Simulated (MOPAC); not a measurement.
Run report: AlCl₂F, frequency calculation

The run: frequency calculation of AlCl₂F. Method and program: PM6-D3, closed shell, dispersion D3 (MOPAC 23.2.5).

The geometry was optimised with PM6-D3.

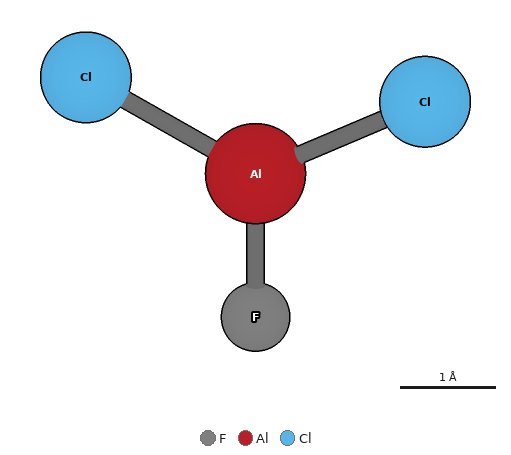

*The input geometry (ball-and-stick view, seen at a tilt). Sticks mark near contacts.*

Bond lengths as drawn: Al–Cl 2.05 Å and Al–F 1.62 Å.

**Input (calc.mop)**
```
pm6-d3 thermo(298,398,100) force threads=1 aux(precision=6)
AlCl2F frequencies

F 0.091180 1 0.380576 1 1.637758 1
Al 0.007478 1 0.013376 1 0.066254 1
Cl 1.234340 1 -1.481196 1 -0.623827 1
Cl -1.317000 1 1.077237 1 -1.086613 1
```

Machine: 1 thread of Arm Neoverse N1, 98 GiB of memory available, shared host.

Run as:
```bash
mopac calc.mop
```

**What the program printed**
```
MOPAC v23.2.5
PM6-D3 CALCULATION RESULTS

 *  PM6-D3     - CORRECT DISPERSION USING D3 METHOD
 *  FORCE      - FORCE CALCULATION SPECIFIED
 *  THREADS=1  - MULTI-THREADING NOT USED
 *  AUX        - OUTPUT AUXILIARY INFORMATION
 *  THERMO     - THERMODYNAMIC QUANTITIES TO BE CALCULATED
pm6-d3 thermo(298,398,100) force threads=1 aux(precision=6)
 AlCl2F frequencies

   ATOM   CHEMICAL          X               Y               Z
  NUMBER   SYMBOL      (ANGSTROMS)     (ANGSTROMS)     (ANGSTROMS)

     1       F          0.09118000  *   0.38057600  *   1.63775800  *
     2      Al          0.00747800  *   0.01337600  *   0.06625400  *
     3      Cl          1.23434000  *  -1.48119600  *  -0.62382700  *
     4      Cl         -1.31700000  *   1.07723700  *  -1.08661300  *

          CARTESIAN COORDINATES

    NO.       ATOM           X           Y           Z

     1         F          0.0912      0.3806      1.6378
     2        Al          0.0075      0.0134      0.0663
     3        Cl          1.2343     -1.4812     -0.6238
     4        Cl         -1.3170      1.0772     -1.0866

           Empirical Formula: F Al Cl2  =     4 atoms

      MOLECULAR POINT GROUP   :   C2v

      RHF CALCULATION, NO. OF DOUBLY OCCUPIED LEVELS = 12

          HEAT OF FORMATION =    -192.250996 KCALS/MOLE

          CARTESIAN COORDINATE DERIVATIVES

   NUMBER  ATOM         X            Y            Z

     1       F      0.002637     0.010422    -0.003338
     2      Al     -0.001542    -0.003807     0.009032
     3      Cl     -0.006893    -0.000382    -0.002846
     4      Cl      0.005798    -0.006234    -0.002848

 DIPOLE           X         Y         Z       TOTAL
 POINT-CHG.     0.286    -0.001     0.000     0.286
 HYBRID         0.055    -0.000     0.000     0.055
 SUM            0.341    -0.001     0.001     0.341

          GRADIENT NORM =   0.01901

          TIME FOR SCF CALCULATION =    0.02

          TIME FOR DERIVATIVES     =    0.00

          MOLECULAR WEIGHT =  116.89

          ROTATIONAL CONSTANTS IN CM(-1)

          A =    0.16545090   B =    0.07166919   C =    0.05000728

           PRINCIPAL MOMENTS OF INERTIA IN UNITS OF 10**(-40)*GRAM-CM**2

          A =      169.1907   B =      390.5828   C =      559.7735

          ORIENTATION OF MOLECULE IN FORCE CALCULATION

    NO.       ATOM         X         Y         Z

     1          F      -1.9282   -0.0001    0.0001
     2         Al      -0.3122   -0.0001    0.0001
     3         Cl       0.6350    1.8214    0.0001
     4         Cl       0.6358   -1.8213   -0.0002

    FIRST DERIVATIVES WILL BE USED IN THE CALCULATION OF SECOND DERIVATIVES

          ESTIMATED TIME TO COMPLETE CALCULATION =        0.38 SECONDS

    FOR POINT-GROUP C2v  THERE ARE   4 UNIQUE SYMMETRY FUNCTIONS.

 STEP:   1 TIME =     0.02 SECS, INTEGRAL =      0.02 TIME LEFT: 172799.97
 STEP:   2 TIME =     0.02 SECS, INTEGRAL =      0.03 TIME LEFT: 172799.95
 STEP:   3 TIME =     0.01 SECS, INTEGRAL =      0.04 TIME LEFT: 172799.95
 STEP:   4 TIME =     0.02 SECS, INTEGRAL =      0.05 TIME LEFT: 172799.93
 STEP:   5 TIME =     0.02 SECS, INTEGRAL =      0.07 TIME LEFT: 172799.91
 STEP:   6 TIME =     0.01 SECS, INTEGRAL =      0.08 TIME LEFT: 172799.91
 STEP:   7 TIME =     0.02 SECS, INTEGRAL =      0.09 TIME LEFT: 172799.89
 STEP:   8 TIME =     0.01 SECS, INTEGRAL =      0.10 TIME LEFT: 172799.88
 STEP:   9 TIME =     0.02 SECS, INTEGRAL =      0.12 TIME LEFT: 172799.87
 STEP:  10                       INTEGRAL =      0.12 TIME LEFT: 172799.87
 STEP:  11                       INTEGRAL =      0.12 TIME LEFT: 172799.87
 STEP:  12                       INTEGRAL =      0.12 TIME LEFT: 172799.87

(To convert to Hartree/Bohr^2, multiply by (10^(-21) x N x a0^2)/(4.184 x 627.51) =  0.0642)

           FORCE MATRIX IN MILLIDYNES/ANGSTROM

                  F  1      Al  2      Cl  3      Cl  4
 ------------------------------------------------------
     F    1   6.679055
    Al    2   6.224712  10.143501
    Cl    3   0.356098   3.952475   4.462792
    Cl    4   0.355306   3.953020   0.359670   4.462792

          HEAT OF FORMATION =    -192.250996 KCALS/MOLE

          ZERO POINT ENERGY       4.072 KCAL/MOL

           NORMAL COORDINATE ANALYSIS (Total motion = 1 Angstrom)

   Root No.       1         2         3         4         5         6

                 1 A1      1 B2      1 B1      2 A1      2 B2      3 A1

                 137.1     166.3     227.0     538.5     768.8    1010.8

           1    0.2392   -0.0002   -0.0000   -0.2529   -0.0000    0.5265
           2    0.0001    0.4972    0.0000   -0.0000    0.0028    0.0001
           3   -0.0000    0.0000   -0.2619    0.0000    0.0000   -0.0000
           4    0.2454    0.0001    0.0000   -0.1678   -0.0002   -0.4061
           5    0.0001   -0.1575   -0.0000   -0.0000    0.5355   -0.0001
           6   -0.0000   -0.0000    0.4988    0.0000    0.0000    0.0000
           7   -0.1576   -0.1563   -0.0000    0.1316   -0.1070    0.0134
           8    0.2039   -0.0733    0.0000    0.2580   -0.2046    0.0309
           9    0.0000   -0.0000   -0.1196    0.0000   -0.0000   -0.0000
          10   -0.1574    0.1563   -0.0000    0.1317    0.1071    0.0135
          11   -0.2040   -0.0732    0.0000   -0.2580   -0.2045   -0.0309
          12   -0.0000   -0.0000   -0.1197   -0.0000   -0.0000   -0.0000

           MASS-WEIGHTED COORDINATE ANALYSIS (NORMAL COORDINATES)

   Root No.       1         2         3         4         5         6

                 1 A1      1 B2      1 B1      2 A1      2 B2      3 A1

                 137.1     166.3     227.0     538.5     768.8    1010.8

           1    0.3828   -0.0003   -0.0000   -0.3916   -0.0000    0.7332
           2    0.0001    0.7924    0.0000   -0.0001    0.0037    0.0002
           3   -0.0000    0.0001   -0.3798    0.0000    0.0000   -0.0000
           4    0.4680    0.0001    0.0001   -0.3097   -0.0003   -0.6740
           5    0.0002   -0.2992   -0.0001   -0.0001    0.8196   -0.0002
           6   -0.0000   -0.0000    0.8622    0.0000    0.0001    0.0001
           7   -0.3444   -0.3403   -0.0000    0.2783   -0.1878    0.0256
           8    0.4457   -0.1596    0.0000    0.5458   -0.3589    0.0588
           9    0.0001   -0.0000   -0.2370    0.0000   -0.0000   -0.0000
          10   -0.3441    0.3404   -0.0000    0.2786    0.1880    0.0257
          11   -0.4459   -0.1594    0.0000   -0.5457   -0.3588   -0.0587
          12   -0.0000   -0.0000   -0.2371   -0.0001   -0.0001   -0.0000

          DESCRIPTION OF VIBRATIONS

 VIBRATION          1    1A1         ATOM PAIR     ENERGY CONTRIBUTION    RADIAL
 FREQUENCY           137.13         Al2 -- Cl3         +43.8% (232.4%)      0.0%
 TRANSITION DIPOLE   1.7157         Al2 -- Cl4         +43.8% (232.4%)      0.1%
 TRAVEL (Ang.)       0.2359         F 1 -- Al2         +12.5% (124.1%)    100.0%
 REDUCED MASS        8.8378
 EFFECTIVE MASS     35.0804
 FORCE CONSTANT      0.0979

 VIBRATION          2    1B2         ATOM PAIR     ENERGY CONTRIBUTION    RADIAL
 FREQUENCY           166.30         F 1 -- Al2         +54.4% (133.1%)      0.0%
 TRANSITION DIPOLE   2.0687         Al2 -- Cl4         +22.8% ( 86.2%)      0.8%
 TRAVEL (Ang.)       0.2108         Al2 -- Cl3         +22.8% ( 86.2%)      0.8%
 REDUCED MASS        9.1222
 EFFECTIVE MASS     24.5551
 FORCE CONSTANT      0.1486

 VIBRATION          3    1B1         ATOM PAIR     ENERGY CONTRIBUTION    RADIAL
 FREQUENCY           226.99         F 1 -- Al2         +38.2% ( 88.8%)      0.0%
 TRANSITION DIPOLE   3.3471         Al2 -- Cl4         +30.9% ( 79.9%)      0.0%
 TRAVEL (Ang.)       0.1383         Al2 -- Cl3         +30.9% ( 79.9%)      0.0%
 REDUCED MASS       15.5288
 EFFECTIVE MASS     26.6072
 FORCE CONSTANT      0.4714

 VIBRATION          4    2A1         ATOM PAIR     ENERGY CONTRIBUTION    RADIAL
 FREQUENCY           538.51         Al2 -- Cl3         +46.3% ( 75.3%)     88.7%
 TRANSITION DIPOLE   2.1831         Al2 -- Cl4         +46.3% ( 75.3%)     88.7%
 TRAVEL (Ang.)       0.1083         F 1 -- Al2          +7.3% ( 29.9%)    100.0%
 REDUCED MASS       10.6847
 EFFECTIVE MASS     32.0957
 FORCE CONSTANT      1.8256

 VIBRATION          5    2B2         ATOM PAIR     ENERGY CONTRIBUTION    RADIAL
 FREQUENCY           768.75         Al2 -- Cl3         +38.2% ( 85.5%)     90.0%
 TRANSITION DIPOLE   9.0206         Al2 -- Cl4         +38.2% ( 85.5%)     90.0%
 TRAVEL (Ang.)       0.0789         F 1 -- Al2         +23.7% ( 67.4%)      0.0%
 REDUCED MASS       14.0870
 EFFECTIVE MASS     29.6357
 FORCE CONSTANT      4.9051

 VIBRATION          6    3A1         ATOM PAIR     ENERGY CONTRIBUTION    RADIAL
 FREQUENCY          1010.78         F 1 -- Al2         +68.2% ( 99.3%)    100.0%
 TRANSITION DIPOLE   6.1469         Al2 -- Cl4         +15.9% ( 47.9%)     28.5%
 TRAVEL (Ang.)       0.0777         Al2 -- Cl3         +15.9% ( 47.9%)     28.5%
 REDUCED MASS       11.0581
 EFFECTIVE MASS     22.6022
 FORCE CONSTANT      6.6564

      SYMMETRY NUMBER FOR POINT-GROUP C2v =  2

          SYSTEM IS A GROUND STATE

 AlCl2F frequencies

          MOLECULE IS NOT LINEAR

          THERE ARE  6 GENUINE VIBRATIONS IN THIS SYSTEM
          THIS THERMODYNAMICS CALCULATION IS LIMITED TO
          MOLECULES WHICH HAVE NO INTERNAL ROTATIONS

                    CALCULATED THERMODYNAMIC PROPERTIES
                                          *
   TEMP. (K)   PARTITION FUNCTION   H.O.F.    ENTHALPY  HEAT CAPACITY ENTROPY
                                   KCAL/MOL   CAL/MOLE    CAL/K/MOL  CAL/K/MOL

 298.00  VIB.     0.6271D+01                  1330.0846     7.8319     8.1116
         ROT.     0.1085D+06                   888.2803     2.9808    26.0211
         INT.     0.6802D+06                  2218.3649    10.8128    34.1327
         TRA.     0.1222D+28                  1480.4672     4.9680    40.1809
         TOT.                     -192.251    3698.8321    15.7808    74.3136

 298.00  VIB.     0.6271D+01                  1330.0846     7.8319     8.1116
         ROT.     0.1085D+06                   888.2803     2.9808    26.0211
         INT.     0.6802D+06                  2218.3649    10.8128    34.1327
         TRA.     0.1222D+28                  1480.4672     4.9680    40.1809
         TOT.                     -192.251    3698.8321    15.7808    74.3136

 398.00  VIB.     0.1291D+02                  2176.8583     9.0248    10.5535
         ROT.     0.1674D+06                  1186.3609     2.9808    26.8837
         INT.     0.2162D+07                  3363.2193    12.0056    37.4372
         TRA.     0.1886D+28                  1977.2682     4.9680    41.6184
         TOT.                     -190.609    5340.4875    16.9736    79.0556

   *: NOTE: HEATS OF FORMATION ARE RELATIVE TO THE
            ELEMENTS IN THEIR STANDARD STATE AT 298K
              (=  Standard Enthalpy of Formation).

            Hvib:  Zero-point energy is not included.
                   frequencies of less than zero cm-1 are not included.
            Hrot = (3/2)RT
            Htra = (3/2)RT + pV = (5/2)RT

            Heat capacity is Cp, not Cv

           FORCE CONSTANT IN CARTESIAN COORDINATES (Millidynes/A)

    ATOM   CHEMICAL       X               Y               Z
   NUMBER   SYMBOL  FORCE CONSTANT  FORCE CONSTANT  FORCE CONSTANT

      1       F        6.676180        0.194876        0.084929
      2      Al        7.885218        6.351008        0.608294
      3      Cl        1.031371        3.561335        0.060445
      4      Cl        1.033720        3.558986        0.060445

 *                    *
 * JOB ENDED NORMALLY *
 *                    *

 TOTAL JOB TIME:             0.13 SECONDS

 == MOPAC DONE ==
```

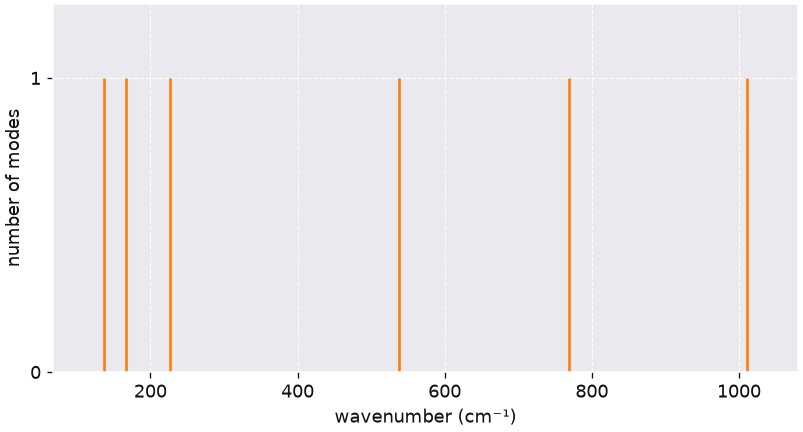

*Harmonic vibrational wavenumbers from the force constants; neighbouring modes closer than 4 cm⁻¹ are counted in one stick.*

6 modes from 137 to 1011 cm⁻¹, none imaginary.

**Key numbers**

| quantity | value |
| --- | --- |
| outcome | converged |
| heat of formation | −192.25 kcal/mol |
| basis functions | 31 |
| zero-point energy | 0.006489 hartree |
| wavenumbers, lowest and highest | 137 and 1011 cm⁻¹ |
| peak memory | 0.072 GiB |

**Notes**

MOPAC's energies along a path are heats of formation.
